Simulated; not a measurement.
# Single-point calculation, with input and output: C4H7InO

- system: C4H7InO, multiplicity 2
- method: UKS wB97X-V/ANO-RCC-VTZP

The geometry comes from this level: PBE0-D4/def2-TZVP.

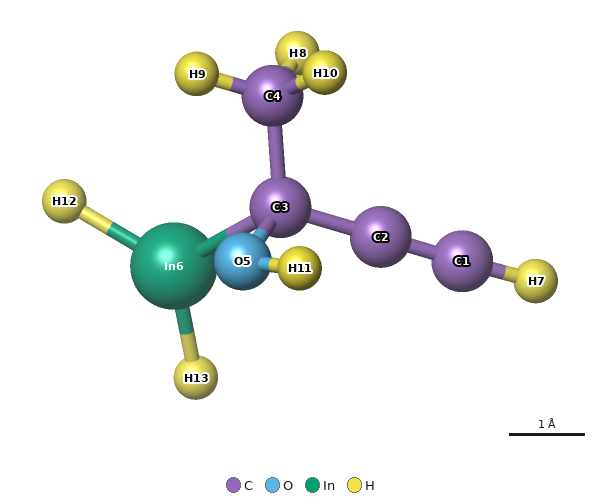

*The structure as given in the input (ball-and-stick view, seen at a tilt; atoms are numbered from 1 in the order of the input). Sticks mark near contacts.*

## Input
```yaml
crystal:
  periodic: [false, false, false]
  atoms:
    - {symbol: C, position_ang: [-2.138298, 0.369703, 1.304686]}
    - {symbol: C, position_ang: [-1.066278, 0.171693, 0.809799]}
    - {symbol: C, position_ang: [0.200175, -0.031280, 0.136475]}
    - {symbol: C, position_ang: [0.360701, -1.468957, -0.376412]}
    - {symbol: O, position_ang: [1.276076, 0.308987, 0.955595]}
    - {symbol: In, position_ang: [0.582310, 1.555484, -1.341378]}
    - {symbol: H, position_ang: [-3.112162, 0.525368, 1.730205]}
    - {symbol: H, position_ang: [-0.439592, -1.719049, -1.062133]}
    - {symbol: H, position_ang: [1.315110, -1.614693, -0.884502]}
    - {symbol: H, position_ang: [0.255502, -2.232029, 0.478744]}
    - {symbol: H, position_ang: [1.068049, -0.049388, 1.926011]}
    - {symbol: H, position_ang: [1.640088, 1.147233, -2.643255]}
    - {symbol: H, position_ang: [0.016721, 3.125642, -1.038842]}
basis:
  gaussian: {orbitals: ANO-RCC-VTZP, final_grid: {core_spheres: 8, valence_spheres: 7, degree: 23}}
magnetization: {spin_polarized: true, initial_magnetization: 1}
hamiltonian: {xc: {name: wB97X-V}}
accuracy: high
scf: {lower_state_search: off}
output: {forces: true}
```

Launch command:
```bash
dft run in.yaml --threads 4 --pin off --events-out ev --progress --plain --max-ram 10444MiB
```

## Output
```
Error: a molecule whose nuclei and cores have a total charge of 88 cannot have a net charge of 0 together with 1 unpaired electrons
```

## Outcome

- outcome: refused by the program
- hardware: 4 threads of AMD EPYC 7571, 15 GiB of memory available, shared host

## What went wrong

This input holds a deliberate fault: the charge and multiplicity don't fit the number of electrons. The program refused the input: “a molecule whose nuclei and cores have a total charge of 88 cannot have a net charge of 0 together with 1 unpaired electrons”

Run time: the run behind this (13 atoms in its input) lasted 0.05 s of wall time on 4 threads of AMD EPYC 7571. The machine was shared with other jobs. The program was a development build.
